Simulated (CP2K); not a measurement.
# Cl2FGeO (SMILES [O][Ge]([F])([Cl])[Cl]): AM1

Aim: the vertical electron affinity of Cl2FGeO at AM1, from 2 runs. 

The calculation is run with CP2K 2026.2.

## 1. The system as given

The species is Cl2FGeO (5 atoms), typed as a doublet with charge 0. As SMILES, `[O][Ge]([F])([Cl])[Cl]`. Geometry: a GFN2-xTB relaxation, a rough one for these elements and not checked as a minimum.

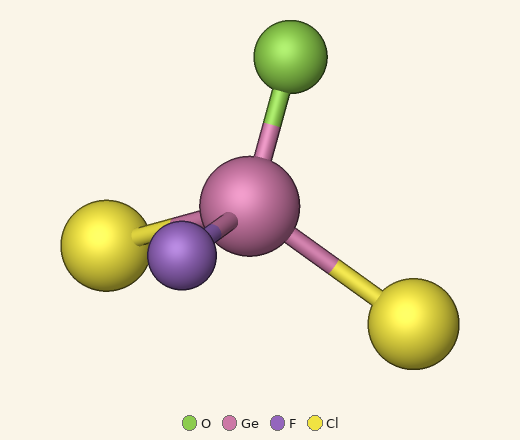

The structure, seen from a chosen angle (oxygen green, germanium pink, fluorine purple, chlorine yellow).

## 2. Energy and forces at AM1

Contents of molecule.xyz:

```xyz
5

O      1.043360    -1.252110     0.635800
Ge     0.052150    -0.078660     0.088310
F     -1.002670     0.638180     1.286410
Cl    -1.289450    -0.875620    -1.368240
Cl     1.196610     1.568210    -0.642280
```

Contents of mol.inp:

```
&GLOBAL
  PROJECT_NAME mol
  RUN_TYPE ENERGY_FORCE
  PRINT_LEVEL MEDIUM
&END GLOBAL
&FORCE_EVAL
  METHOD QUICKSTEP
  &DFT
    MULTIPLICITY 2
    SPIN_POLARIZED T
    &QS
      METHOD AM1
      EPS_DEFAULT 1.0E-10
      &SE
        &COULOMB
          CUTOFF [angstrom] 50
          RC_RANGE [angstrom] 0
        &END COULOMB
        &EXCHANGE
          CUTOFF [angstrom] 50
          RC_RANGE [angstrom] 0
        &END EXCHANGE
      &END SE
    &END QS
    ! no periodic images
    &POISSON
      PERIODIC NONE
      POISSON_SOLVER ANALYTIC
    &END POISSON
    &SCF
      SCF_GUESS ATOMIC
      EPS_SCF 1.0E-06
      MAX_SCF 150
      ADDED_MOS 8
      &DIAGONALIZATION
        ALGORITHM STANDARD
      &END DIAGONALIZATION
      &MIXING
        METHOD DIRECT_P_MIXING
        ALPHA 0.4
      &END MIXING
    &END SCF
    &PRINT
      &MOMENTS
        PERIODIC F
        REFERENCE COM
        MAX_MOMENT 1
      &END MOMENTS
      &MO ON
        ENERGIES T
        OCCUPATION_NUMBERS T
        NDIGITS 6
        &EACH
          QS_SCF 0
        &END EACH
        ADD_LAST NUMERIC
      &END MO
      &HIRSHFELD OFF
      &END HIRSHFELD
    &END PRINT
  &END DFT
  &SUBSYS
    &CELL
      ABC 12.5 12.8 12.7
      PERIODIC NONE
    &END CELL
    &TOPOLOGY
      COORD_FILE_NAME molecule.xyz
      COORD_FILE_FORMAT XYZ
      &CENTER_COORDINATES
      &END CENTER_COORDINATES
    &END TOPOLOGY
  &END SUBSYS
  ! extra output
  &PRINT
    &FORCES ON
    &END FORCES
  &END PRINT
&END FORCE_EVAL
```

Started as:

```
OMP_NUM_THREADS=1 cp2k.psmp -i mol.inp > mol.out 2>&1
```

Standard output:

```text
CP2K| version string:                                       CP2K version 2026.2
 CP2K| Input file name                                                   mol.inp

 GLOBAL| Basis set file name                                           BASIS_SET
 GLOBAL| Potential file name                                           POTENTIAL
 GLOBAL| Coordinate file name                                       molecule.xyz
 GLOBAL| Method name                                                        CP2K
 GLOBAL| Project name                                                        mol
 GLOBAL| Run type                                                   ENERGY_FORCE
 GLOBAL| FFT library                                                       FFTW3
 GLOBAL| Diagonalization library                                       ScaLAPACK
 GLOBAL| Global print level                                               MEDIUM
 GLOBAL| Total number of message passing processes                             1
 GLOBAL| Number of threads for this process                                    1
 GLOBAL| CPU model name                                                  UNKNOWN

[... 28 lines left out ...]
 *** WARNING in qs_environment.F:2210 :: More added MOs requested than     ***
[... 140 lines left out ...]
  Step     Update method      Time    Convergence         Total energy    Change
[... 28 lines left out ...]
  Total energy [eV]:                                        -1635.88431485445267
[... 38 lines left out ...]
 SE_DIPOLE| Dipole type                                             non-periodic
[... 1 line left out ...]
 SE_DIPOLE| Moment [Debye]         -0.62417768       0.68653481      -0.19264432
[... 42 lines left out ...]
 dbcsr_finalize                     697 11.0    0.002    0.002    0.005    0.005
[... 2 lines left out ...]
 -------------------------------------------------------------------------------
```

Wall time 0.28 s (1 thread of Arm Neoverse V1, shared host).

## 3. The singlet anion at the same level

molecule.xyz is that of step 2.

Contents of gas.inp:

```
&GLOBAL
    PROJECT_NAME gas
    RUN_TYPE ENERGY_FORCE
    PRINT_LEVEL MEDIUM
&END GLOBAL
&FORCE_EVAL
    METHOD Quickstep
    &DFT
        CHARGE -1
        &QS
            METHOD AM1
            EPS_DEFAULT 1.0E-10
            &SE
                &COULOMB
                    CUTOFF [angstrom] 50
                    RC_RANGE [angstrom] 0
                &END COULOMB
                &EXCHANGE
                    CUTOFF [angstrom] 50
                    RC_RANGE [angstrom] 0
                &END EXCHANGE
            &END SE
        &END QS
        ! no periodic images
        &POISSON
            PERIODIC NONE
            POISSON_SOLVER ANALYTIC
        &END POISSON
        &SCF
            SCF_GUESS ATOMIC
            EPS_SCF 1.0E-06
            MAX_SCF 80
            ADDED_MOS 2
            &DIAGONALIZATION
                ALGORITHM STANDARD
            &END DIAGONALIZATION
            &MIXING
                METHOD DIRECT_P_MIXING
                ALPHA 0.4
            &END MIXING
        &END SCF
        &PRINT
            &MOMENTS
                PERIODIC F
                REFERENCE COM
                MAX_MOMENT 1
            &END MOMENTS
            &MO ON
                ENERGIES T
                OCCUPATION_NUMBERS T
                NDIGITS 6
                &EACH
                    QS_SCF 0
                &END EACH
                ADD_LAST NUMERIC
            &END MO
            &HIRSHFELD OFF
            &END HIRSHFELD
        &END PRINT
    &END DFT
    &SUBSYS
        ! vacuum box
        &CELL
            ABC 12.5 12.8 12.7
            PERIODIC NONE
        &END CELL
        &TOPOLOGY
            COORD_FILE_NAME molecule.xyz
            COORD_FILE_FORMAT XYZ
            &CENTER_COORDINATES
            &END CENTER_COORDINATES
        &END TOPOLOGY
    &END SUBSYS
    ! extra output
    &PRINT
        &FORCES ON
        &END FORCES
    &END PRINT
&END FORCE_EVAL
```

Started as:

```
OMP_NUM_THREADS=1 cp2k.psmp -i gas.inp -o gas.out
```

Standard output:

```text
CP2K| version string:                                       CP2K version 2026.2
 CP2K| Input file name                                                   gas.inp

 GLOBAL| Basis set file name                                           BASIS_SET
 GLOBAL| Potential file name                                           POTENTIAL
 GLOBAL| Coordinate file name                                       molecule.xyz
 GLOBAL| Method name                                                        CP2K
 GLOBAL| Project name                                                        gas
 GLOBAL| Run type                                                   ENERGY_FORCE
 GLOBAL| FFT library                                                       FFTW3
 GLOBAL| Diagonalization library                                       ScaLAPACK
 GLOBAL| Global print level                                               MEDIUM
 GLOBAL| Total number of message passing processes                             1
 GLOBAL| Number of threads for this process                                    1
 GLOBAL| CPU model name                                                  UNKNOWN

[... 153 lines left out ...]
  Step     Update method      Time    Convergence         Total energy    Change
[... 21 lines left out ...]
  *** SCF run converged in    19 steps ***
[... 6 lines left out ...]
  Total energy [eV]:                                        -1640.26549972535508
[... 2 lines left out ...]
  Heat of formation [kcal/mol]:                              -206.91875603531045
[... 23 lines left out ...]
 SE_DIPOLE| Dipole type                                             non-periodic
 SE_DIPOLE| Moment [a.u.]           0.61215176      -0.73698674       0.36902012
 SE_DIPOLE| Moment [Debye]          1.55593443      -1.87323327       0.93795549
 SE_DIPOLE| Derivative [a.u.]       0.00000000       0.00000000       0.00000000
[... 44 lines left out ...]
 -------------------------------------------------------------------------------
```

Run time: 0.26 s. Hardware: 1 thread of Arm Neoverse V1, shared host.

## 4. Summary of results

At AM1:

| quantity | value |
| --- | --- |
| doublet Cl2FGeO: total energy | -60.11765 Eh |
| doublet Cl2FGeO: dipole moment | 0.95 D |
| doublet Cl2FGeO: HOMO energy (highest over α and β) | -13.04 eV |
| doublet Cl2FGeO: LUMO energy (lowest over α and β) | -3.52 eV |
| doublet Cl2FGeO: heat of formation | -105.9 kcal/mol |
| doublet Cl2FGeO: largest force on an atom | 10.052 eV/Å |
| singlet anion: total energy | -60.27865 Eh |
| singlet anion: HOMO energy | -5.75 eV |
| singlet anion: LUMO energy | 3.73 eV |
| singlet anion: HOMO–LUMO gap | 9.47 eV |
| singlet anion: heat of formation | -206.9 kcal/mol |
| singlet anion: largest force on an atom | 4.033 eV/Å |
| vertical electron affinity (to the singlet anion) | 4.381 eV |

In words: At fixed nuclei the extra electron is bound by 4.38 eV (101 kcal/mol). The largest force (doublet Cl2FGeO) is 10.05 eV/Å: the shape isn't a stationary point for this species at this level.
